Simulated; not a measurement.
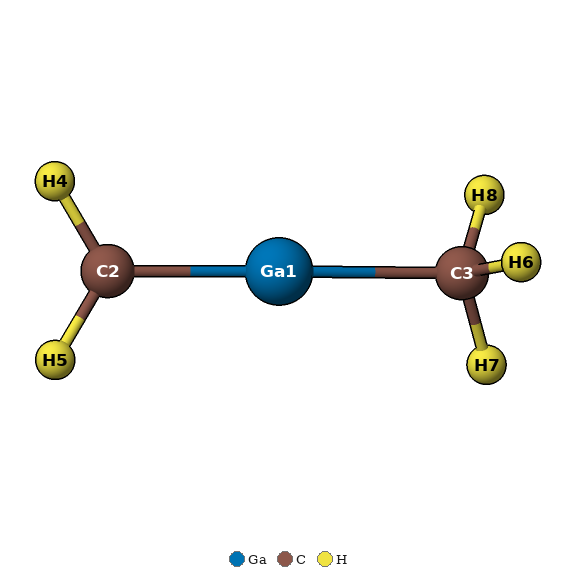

Sticks follow a distance rule. Harmonic vibrations computed with RKS PBE0-D4/def2-TZVP at a stationary point of the same level.

How many imaginary frequencies does it have?

Answer. A minimum: no imaginary frequency, and the lowest mode lies at 33 cm⁻¹.

How many vibrational modes are there, and where do they lie?

Answer. 18 modes: 33, 58, 153, 423, 583, 605, 752, 761, 832, 1235, 1324, 1440, 1448, 3060, 3144, 3157, 3162, 3260 cm⁻¹.

Cost: the PBE0-D4/def2-TZVP vibrational analysis behind this (8 atoms in its input) took 38 s (wall time) on 8 threads of Intel Xeon Platinum 8488C. The host was shared with other jobs. The program was a development build.
